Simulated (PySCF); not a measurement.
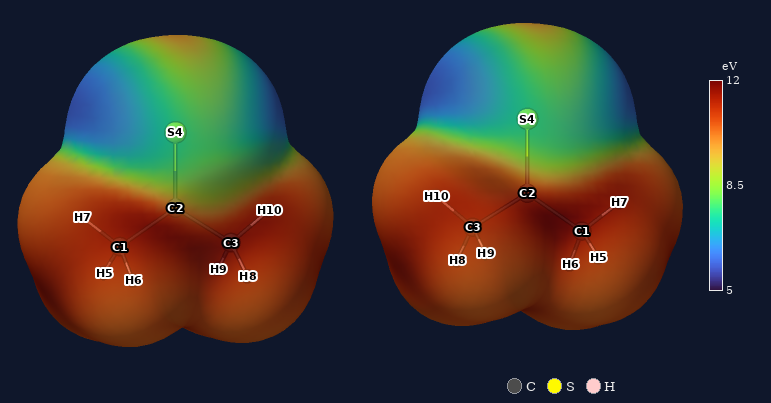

*C3H6S, SMILES `CC(C)=S`. Average local ionisation energy on the surface of electron density 0.001 a.u. (back view left, front view right).*

Method: PBE/aug-cc-pVDZ; geometry: GFN2-xTB; program: PySCF. This is a single-reference result, which may miss multireference character in this system. No frequency check shows the geometry to be a minimum. GFN2-xTB bond lengths at metals and heavier atoms can be off by up to 0.1 Å and shapes distorted, which carries into these values.

Cartesian coordinates (Å):

```
C1       1.0484    1.2670    0.0003
C2       0.2659   -0.0000    0.0004
C3       1.0483   -1.2671   -0.0005
S4      -1.3579    0.0000   -0.0000
H5       1.6934    1.3087    0.8788
H6       1.6932    1.3094   -0.8781
H7       0.3887    2.1304   -0.0018
H8       1.6932   -1.3088   -0.8790
H9       1.6933   -1.3092    0.8779
H10      0.3885   -2.1304    0.0017
```

**Locate the minima of the map.**

The lowest value is 5.8 eV, about equally far (2.3 Å) from S4 and H7. Further minima include 10.3 eV, 1.3 Å from H6, and at like points elsewhere. For comparison, the highest occupied orbital lies at −5.1 eV.

**What volume does the surface enclose, and what is the dipole moment?**

About 111 Å³; the dipole moment is 2.9 D.

Run time: the PySCF run behind this (10 atoms in its input) needed 17 s of wall time on one thread of Arm Neoverse V2. The host was shared with other jobs, which can slow a run.
